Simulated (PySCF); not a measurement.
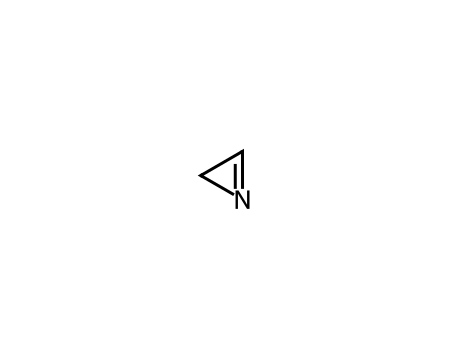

(Drawn from a calculation with PySCF.)

Skeletal drawing of a molecule.

Q: Give its SMILES.

A: C1=NC1

Q: What is the molecular formula?

A: C2H3N.

Q: An optimisation with PBE0-D3(BJ)/def2-SVP gave a structure of which point group?

A: Cs.

Run time: the PBE0-D3(BJ)/def2-SVP geometry optimisation behind this (6 atoms in its input) took 5.4 s (wall time) on one thread of Arm Neoverse V1, with a peak memory of 0.27 GiB. The host was shared with other jobs.
